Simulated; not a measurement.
# Calculations on CH5BMg

**1. Relaxation**

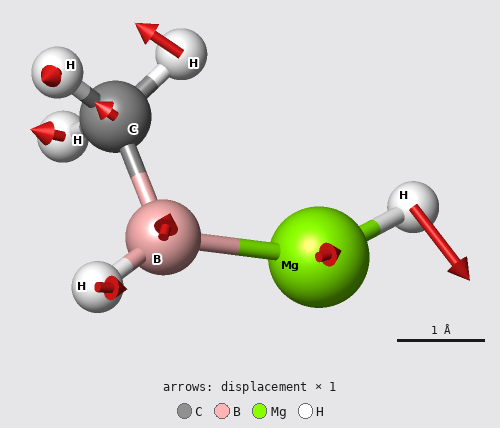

A relaxation of CH₅BMg. The starting structure is drawn; red arrows show the displacements, at their true length. The two geometries are superimposed by the best rigid fit.

The picture is a ball-and-stick view, seen at a tilt.

The run was meant to prepare an end point of a later path (torsion) calculation, from a guessed geometry; whether the relaxed structure still is that end point isn't judged here.

These are results of an electronic-structure code, RKS PBE0-D4/def2-SVPD, not measurements.

Input file:
```yaml
crystal:
  periodic: [false, false, false]
  atoms:
    - { symbol: C, position_ang: [-0.2432, 0.68836, -0.61874] }
    - { symbol: B, position_ang: [0.49927, 0.45456, 0.75386] }
    - { symbol: Mg, position_ang: [0.50228, -1.64184, 0.97273] }
    - { symbol: H, position_ang: [-1.30912, 0.75199, -0.35548] }
    - { symbol: H, position_ang: [-0.00457, 1.62356, -1.13249] }
    - { symbol: H, position_ang: [-0.15716, -0.13143, -1.34816] }
    - { symbol: H, position_ang: [0.72618, 1.46155, 1.32682] }
    - { symbol: H, position_ang: [-0.01367, -3.20674, 0.40145] }
basis:
  gaussian: { orbitals: def2-SVPD }
hamiltonian:
  xc: pbe0
  dispersion: d4
relax:
  f_tol: 0.015
  max_steps: 40
output:
  orbitals: {}
```

Run as
```bash
dft run input.yaml --threads 2 --pin off --max-ram 3072MiB --backend cpu --events-out ev --progress --plain --runs-dir out
```

### Which element moves most?

Hydrogen: up to 1.09 Å, against 0.40 Å for boron.

### Describe the change and its energy.

Over 10 accepted moves (11 points after the start) the energy falls by 8.47 kcal/mol. The largest force component goes from 1.7 to 0.0065 eV/Å. The line search rejected the trial step at point 9 of the run, counted from 0. The atom that moves furthest after the best rigid fit is H8 (1.09 Å). By element the largest moves are H 1.09 Å, B 0.40 Å, Mg 0.39 Å, C 0.32 Å. Among the contacts that change: B2–Mg3 2.108 → 2.302 Å, B2–H7 1.181 → 1.220 Å, Mg3–H8 1.744 → 1.719 Å, C1–B2 1.578 → 1.563 Å. Among the angles between lasting bonds that change: B2–Mg3–H8 149.1° → 179.1°, Mg3–B2–H7 142.9° → 118.5°, C1–B2–Mg3 103.8° → 127.3°.

**2. Relaxation**

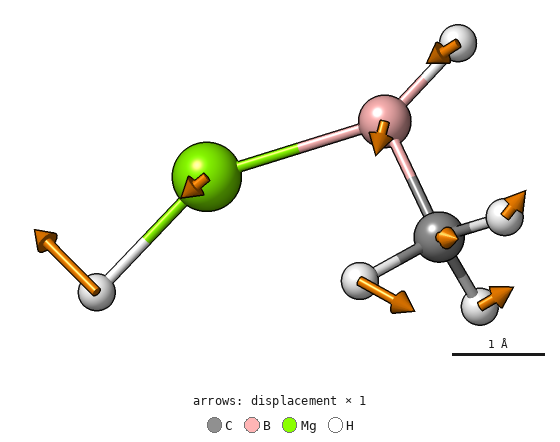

A relaxation of CH$_{5}$BMg. The starting structure is drawn; orange arrows show the displacements, at their true length. The two geometries are superimposed by the best rigid fit.

A ball-and-stick model, seen at a tilt.

The run was meant to prepare an end point of a later path (torsion) calculation, from a guessed geometry; whether the relaxed structure still is that end point isn't judged here.

The calculation used RKS PBE0-D4/def2-SVPD.

Input file:
```yaml
crystal:
  periodic: [false, false, false]
  atoms:
    - { symbol: C, position_ang: [-0.2432, 0.68836, -0.61874] }
    - { symbol: B, position_ang: [0.49927, 0.45456, 0.75386] }
    - { symbol: Mg, position_ang: [-0.69881, 1.47802, 2.15384] }
    - { symbol: H, position_ang: [-1.30912, 0.75199, -0.35548] }
    - { symbol: H, position_ang: [-0.00457, 1.62356, -1.13249] }
    - { symbol: H, position_ang: [-0.15716, -0.13143, -1.34816] }
    - { symbol: H, position_ang: [1.53973, -0.08773, 0.62286] }
    - { symbol: H, position_ang: [-2.05143, 2.52922, 2.48075] }
basis:
  gaussian: { orbitals: def2-SVPD }
hamiltonian:
  xc: pbe0
  dispersion: d4
relax:
  f_tol: 0.015
  max_steps: 40
```

Launched with:
```bash
dft run input.yaml --threads 2 --pin off --max-ram 3072MiB --backend cpu --events-out ev --progress --plain --runs-dir out
```

**Atoms of which element are displaced furthest, and by how much?**

Hydrogen: up to 1.12 Å, against 0.41 Å for boron.

**Describe the change and its energy.**

After 9 accepted moves (10 points after the start) the energy has fallen by 48.8 kJ/mol. The largest force component goes from 1.2 to 0.011 eV/Å. The line search rejected the trial step at point 6 of the run, counted from 0. H8 moves most after the best rigid fit: 1.12 Å. Largest moves by element: H 1.12 Å, B 0.41 Å, Mg 0.39 Å, C 0.32 Å. Among the contacts that change: B2–Mg3 2.108 → 2.301 Å, B2–H7 1.181 → 1.220 Å, Mg3–H8 1.744 → 1.719 Å, C1–H5 1.093 → 1.114 Å. Among the angles between lasting bonds that change: B2–Mg3–H8 149.1° → 179.2°, Mg3–B2–H7 142.9° → 118.6°, C1–B2–Mg3 103.8° → 127.3°. The run took 16 s on 2 threads of Intel(R) Xeon(R) Platinum 8375C CPU @ 2.90GHz (Ice Lake), on a shared host, peak memory 0.19 GiB.

**3. Path**

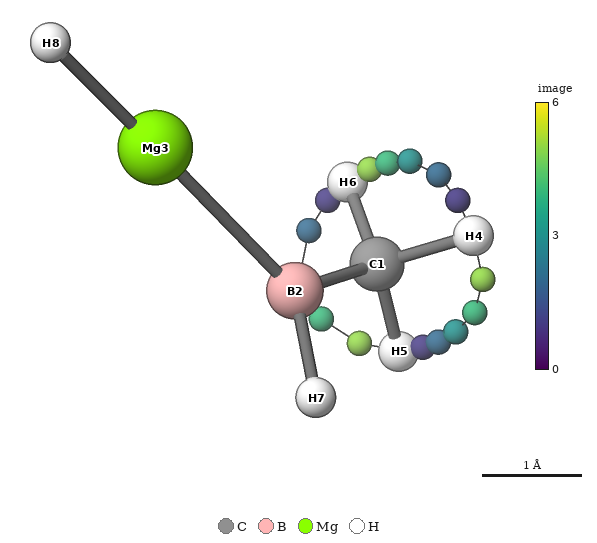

A nudged-elastic-band calculation for CH$_{5}$BMg. Images are numbered from 0 (start) to 6 (end). The start is drawn whole; smaller spheres mark the moving atoms (H) in the later images, joined by lines and coloured by the number of the image. The picture is a ball-and-stick view, seen from a free direction.

All numbers below come from RKS PBE0-D4/def2-SVPD. Settings: 5 movable images; climbing image; force threshold 0.05 eV/Å; iteration limit 60; starting path through a guess of the saddle point.

Describe the path and its energy.

Answer. The motion is a rotation about the C1–B2 bond by about 120°. No bond forms or breaks between the ends. Among the angles between lasting bonds that change up to the highest image: B2–C1–H4 101.0° → 109.6°, B2–C1–H6 118.1° → 109.8°. The two ends have the same energy, and the highest point, image 2, lies 3.40 kJ/mol above the start. The band converged in 8 iterations, with a climbing image at the top.

Cost: 56 s on 2 threads of Intel(R) Xeon(R) Platinum 8375C CPU @ 2.90GHz (Ice Lake) (shared host), peak memory 0.19 GiB.
